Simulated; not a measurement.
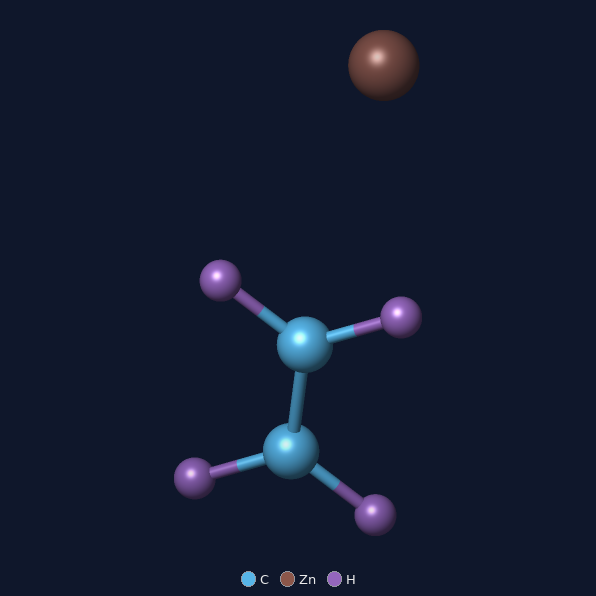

The structure as it stands in the input.

The calculation was set up as follows.

```yaml
crystal:
  periodic: [false, false, false]
  atoms:
    - {symbol: C, position_ang: [-0.758258, 0.422960, -0.540745]}
    - {symbol: C, position_ang: [0.285662, 0.515955, 0.267714]}
    - {symbol: Zn, position_ang: [1.478124, -2.888188, 0.772397]}
    - {symbol: H, position_ang: [-1.764900, 0.294186, -0.158040]}
    - {symbol: H, position_ang: [-0.649142, 0.468884, -1.618873]}
    - {symbol: H, position_ang: [0.177170, 0.471856, 1.346120]}
    - {symbol: H, position_ang: [1.292543, 0.646447, -0.114172]}
basis:
  gaussian: {orbitals: "6-31G*"}
hamiltonian: {xc: {name: r2SCAN}}
correlation: {method: rpa}
md: {timestep: 0.5 fs, n_steps: 30, ensemble: nvt_langevin, temperature: 700, initial_velocities: maxwell_boltzmann, friction: 0.01, seed: 925}
```

Command:

```sh
dft run in.yaml --threads 2 --pin off --events-out ev --progress --plain --max-ram 4352MiB
```

Output:

```
Error: forces are implemented only for Hartree–Fock and Kohn–Sham states of molecules, for MP2, coupled cluster and FCI on these and for active spaces without a correction or with SC-NEVPT2: ask for no forces
```

The program refused the input.

Cost: the calculation behind this (7 atoms in its input) lasted 0.05 s of wall time on 2 threads of Arm Neoverse V1. The host was shared, so the time is rough. The program was a development build.
